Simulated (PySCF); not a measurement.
# Run report: C3H5N3Si, core-level calculation

C3H5N3Si, computed with delta-SCF UKS PBE, pcX-2 on the ionised atom, pcseg-1 elsewhere, spin-free X2C (PySCF 2.14.0).

Figures and captions count atoms from 1; the log counts them from 0 in places.

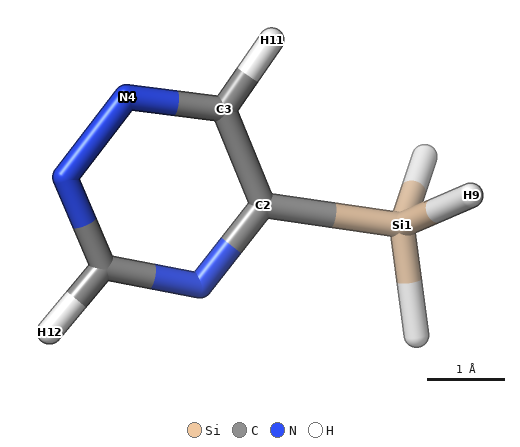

*The structure as given in the input (stick view, seen at a tilt; atoms are numbered from 1 in the order of the input).*

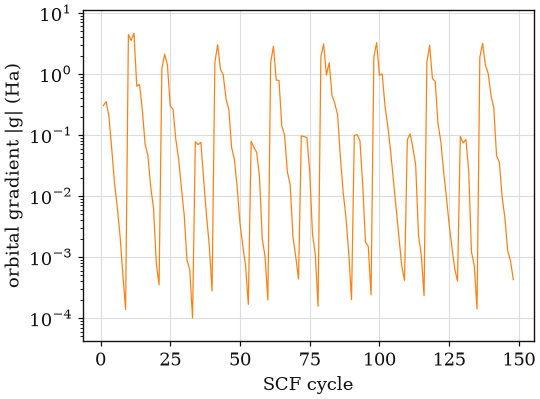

*Convergence of the self-consistent field: orbital gradient |g| against the SCF cycle.*

All cycles printed in the log are drawn one after another.

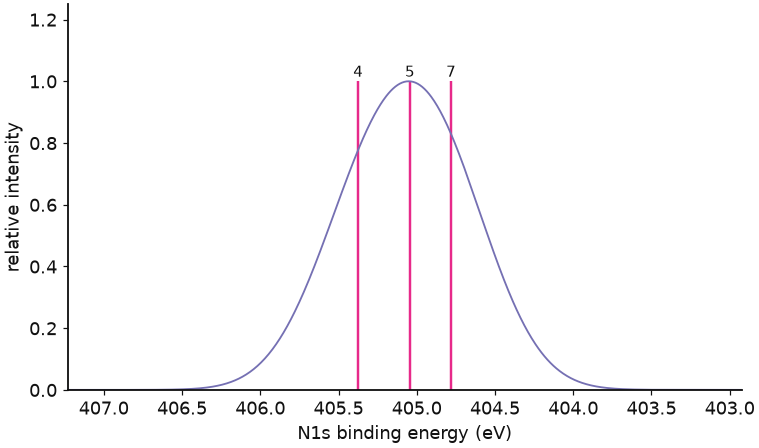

*N1s binding energies by ΔSCF of the atoms computed, labelled by atom number, with a Gaussian envelope of 0.8 eV full width.*

They run from 404.78 eV (atom 7) to 405.37 eV (atom 4).

These pictures come from the run below.

Input:
```
{"job": {"kind": "xps", "xc": "PBE"}, "charge": 0, "multiplicity": 1}
Si     1.626473     0.629330    -0.076596
C     -0.267643     0.811491    -0.023574
C     -0.920431     2.055616     0.015665
N     -2.242141     2.159869     0.054265
N     -2.962568     1.058326     0.054894
C     -2.328718    -0.109549     0.015759
N     -1.010275    -0.296457    -0.023474
H      1.967264    -0.817192    -0.111480
H      2.208233     1.285626     1.132365
H      2.144559     1.328457    -1.290615
H     -0.368028     3.001300     0.016810
H     -2.968212    -0.999078     0.016970
```

The first line tells a small driver script what to run in PySCF; the rest is the geometry in Å.

Launch command:
```bash
OMP_NUM_THREADS=1 python <driver script> task.json out
```

Log:
```
ground state, core basis on atom 0 (Si), 169 functions
  cycle   1  E = -571.21364165  |g| = 3.01e-01
  cycle   2  E = -571.20645608  |g| = 3.51e-01
  cycle   3  E = -571.22445351  |g| = 2.07e-01
  cycle   4  E = -571.23377102  |g| = 6.16e-02
  cycle   5  E = -571.23468892  |g| = 1.65e-02
  cycle   6  E = -571.23474821  |g| = 6.64e-03
  cycle   7  E = -571.23475724  |g| = 2.23e-03
  cycle   8  E = -571.23475934  |g| = 5.24e-04
  cycle   9  E = -571.23475781  |g| = 1.38e-04
  E(ground) = -571.23483712 Eh
hole in Si 1s of atom 0
  cycle   1  E = -502.39265346  |g| = 4.42e+00
[... 11 cycles left out ...]
  E(ion) = -503.48122027 Eh   <S^2> = 0.7516   hole on atom = 1.000   binding energy = 1843.670 eV
hole in Si 2p of atom 0
[... 12 cycles left out ...]
  E(ion) = -567.30984038 Eh   <S^2> = 0.7522   hole on atom = 1.002   binding energy = 106.805 eV
  2p3/2 = 106.584 eV   2p1/2 = 107.207 eV
ground state, core basis on atom 1 (C), 158 functions
[... 7 cycles left out ...]
  E(ground) = -571.17290061 Eh
hole in C 1s of atom 1
[... 13 cycles left out ...]
  E(ion) = -560.47442937 Eh   <S^2> = 0.7695   hole on atom = 1.000   binding energy = 291.120 eV
ground state, core basis on atom 2 (C), 158 functions
[... 7 cycles left out ...]
  E(ground) = -571.17289760 Eh
hole in C 1s of atom 2
[... 11 cycles left out ...]
  E(ion) = -560.47356081 Eh   <S^2> = 0.7668   hole on atom = 1.000   binding energy = 291.144 eV
ground state, core basis on atom 3 (N), 158 functions
[... 7 cycles left out ...]
  E(ground) = -571.18312092 Eh
hole in N 1s of atom 3
[... 12 cycles left out ...]
  E(ion) = -556.28589389 Eh   <S^2> = 0.7651   hole on atom = 1.000   binding energy = 405.374 eV
ground state, core basis on atom 4 (N), 158 functions
[... 7 cycles left out ...]
  E(ground) = -571.18276372 Eh
hole in N 1s of atom 4
[... 12 cycles left out ...]
  E(ion) = -556.29769702 Eh   <S^2> = 0.7649   hole on atom = 1.000   binding energy = 405.043 eV
ground state, core basis on atom 5 (C), 158 functions
[... 7 cycles left out ...]
  E(ground) = -571.17406442 Eh
hole in C 1s of atom 5
[... 12 cycles left out ...]
  E(ion) = -560.45252835 Eh   <S^2> = 0.7683   hole on atom = 1.000   binding energy = 291.748 eV
ground state, core basis on atom 6 (N), 158 functions
[... 7 cycles left out ...]
  E(ground) = -571.18075123 Eh
hole in N 1s of atom 6
[... 3 cycles left out ...]
  cycle   4  E = -555.68026538  |g| = 1.02e+00
  cycle   5  E = -556.18843860  |g| = 4.44e-01
  cycle   6  E = -556.25974420  |g| = 2.80e-01
  cycle   7  E = -556.30386974  |g| = 4.56e-02
  cycle   8  E = -556.30444658  |g| = 3.57e-02
  cycle   9  E = -556.30509428  |g| = 9.58e-03
  cycle  10  E = -556.30513186  |g| = 4.33e-03
  cycle  11  E = -556.30514181  |g| = 1.26e-03
  cycle  12  E = -556.30514373  |g| = 8.63e-04
  cycle  13  E = -556.30514401  |g| = 4.27e-04
  E(ion) = -556.30535128 Eh   <S^2> = 0.7628   hole on atom = 1.000   binding energy = 404.780 eV
```

Key numbers:

| quantity | value |
| --- | --- |
| outcome | converged |
| hardware | 1 CPU thread, shared host |
| wall time | 54 s |
| peak memory | 0.61 GiB |

Hardware used: one thread of Arm Neoverse N1. The machine was shared with other jobs.
